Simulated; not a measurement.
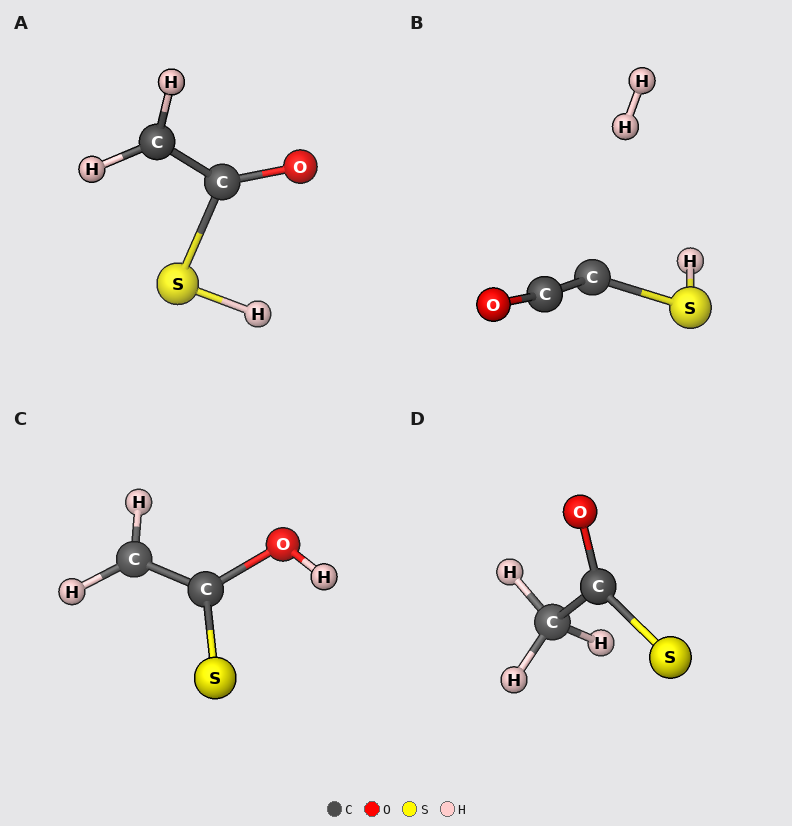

4 stationary structures of one formula. The species has charge −1 and is a spin singlet. Geometries: PBE0-D4/def2-TZVPD. Electronic energies: PBE-D4/def2-TZVPPD, without zero-point energy. No frequency run is at hand to confirm each as a minimum. Each is one conformer, not always the lowest.

Which structure is the most stable?

D is lowest; C lies 75.6 kJ/mol above it (Cs), A lies 91.9 kJ/mol above it (C1), B lies 266.1 kJ/mol above it (C1).

Timing: 4 timed runs behind this (PBE-D4/def2-TZVPPD; inputs of 7 atoms) needed 2.8 to 4 s of wall time each, on 2 threads of Intel Xeon Platinum 8259CL. The hosts were shared with other jobs. The program was a development build.
